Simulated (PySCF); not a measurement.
**AlH (SMILES [AlH]) at B2PLYP/def2-SVP**

Aim: the energy change on altering one bond length of AlH at B2PLYP/def2-SVP, from 2 runs. Input form: a Python script.

The calculation is run with PySCF 2.14.0.

## 1. The system as given

AlH has 2 atoms, charge 0, and is taken as a singlet. SMILES: `[AlH]`. Geometry: relaxed at PBE0-D4/def2-TZVP.

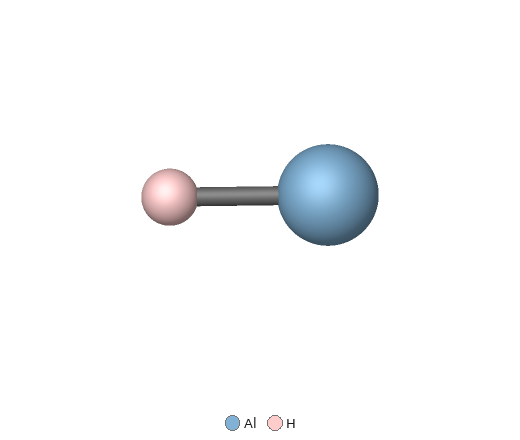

Viewed from a chosen angle; aluminium light blue, hydrogen pink.

## 2. A single-point energy at B2PLYP/def2-SVP

Input file calc.py:

```python
# AlH
from pyscf import gto, dft, mp

system = gto.M(
    atom='''
Al     0.000000     0.000000    -0.048453
H      0.000000     0.000000     3.097469
''',
    verbose=3,
    unit='bohr',
    spin=0,
    basis='def2-svp',
    max_memory=1860,
)

calc0 = dft.RKS(system, xc='0.53*HF + 0.47*B88, 0.73*LYP')
calc0.conv_tol = 1e-10
calc0.grids.level = 5
calc0.kernel()
if not calc0.converged:
    calc0 = calc0.newton().run(calc0.mo_coeff, calc0.mo_occ)

pt = mp.MP2(calc0, frozen=5).run()
energy = calc0.e_tot + 0.27 * pt.e_corr
print('PT2 part  %.8f' % (0.27 * pt.e_corr))
print(f'total energy: {energy:.8f} hartree')
```

Launch:

```console
OMP_NUM_THREADS=1 python calc.py
```

The log of the run:

```text
converged SCF energy = -242.754621734351
E(RMP2) = -242.819275964025  E_corr = -0.0646542296738115
E(SCS-RMP2) = -242.829587767225  E_corr = -0.0749660328734693
PT2 part  -0.01745664
total energy: -242.77207838 hartree
```

Run time: 1.4 s. Hardware: 1 thread of Arm Neoverse V2, shared host; peak memory 0.17 GiB.

## 3. The distorted shape at the same level

Input file run.py:

```python
from pyscf import gto, dft, mp

mol = gto.M(
    atom=[
    ('Al', (-0.000000, 0.000000, -1.357490)),
    ('H', (0.000000, -0.000000, 1.639110)),
],
    verbose=3,
    basis='def2-svp',
    spin=0,
    charge=0,
    max_memory=1860,
)

mf = dft.RKS(mol)
mf.xc = '0.53*HF + 0.47*B88, 0.73*LYP'
mf.conv_tol = 1e-10
mf.grids.level = 5
mf.kernel()
if not mf.converged:
    mf = mf.newton().run(mf.mo_coeff, mf.mo_occ)

pt = mp.MP2(mf, frozen=5).run()
etot = mf.e_tot + 0.27 * pt.e_corr
print('PT2 part  %.8f' % (0.27 * pt.e_corr))
print('E(%s) = %.9f' % ('B2PLYP', etot))
```

Launch:

```console
OMP_NUM_THREADS=1 python run.py
```

The log of the run:

```text
converged SCF energy = -242.664873291327
E(RMP2) = -242.742545572444  E_corr = -0.0776722811171255
E(SCS-RMP2) = -242.755980404695  E_corr = -0.0911071133680403
PT2 part  -0.02097152
E(B2PLYP) = -242.685844807
```

Run time: 1.2 s. Hardware: 1 thread of Arm Neoverse V2, shared host; peak memory 0.17 GiB.

## 4. Outcome

Level: B2PLYP/def2-SVP, 5 core orbitals frozen.

| quantity | value |
| --- | --- |
| first shape: total energy | -242.77208 Eh |
| first shape: dipole moment (SCF part) | 0.05 D |
| first shape: HOMO energy (SCF part's orbitals) | -6.53 eV |
| first shape: LUMO energy (SCF part's orbitals) | -0.70 eV |
| first shape: HOMO–LUMO gap (SCF part's orbitals) | 5.83 eV |
| distorted shape: total energy | -242.68584 Eh |
| distorted shape: dipole moment (SCF part) | 5.13 D |
| distorted shape: HOMO energy (SCF part's orbitals) | -5.64 eV |
| distorted shape: LUMO energy (SCF part's orbitals) | -1.50 eV |
| distorted shape: HOMO–LUMO gap (SCF part's orbitals) | 4.13 eV |
| energy change with the Al1–H2 bond stretched from 1.665 to 2.997 Å | 2.347 eV |

With the Al1–H2 bond stretched from 1.665 to 2.997 Å the energy rises by 2.35 eV (54 kcal/mol). The first shape isn't relaxed at this level, so the change isn't measured from a minimum.
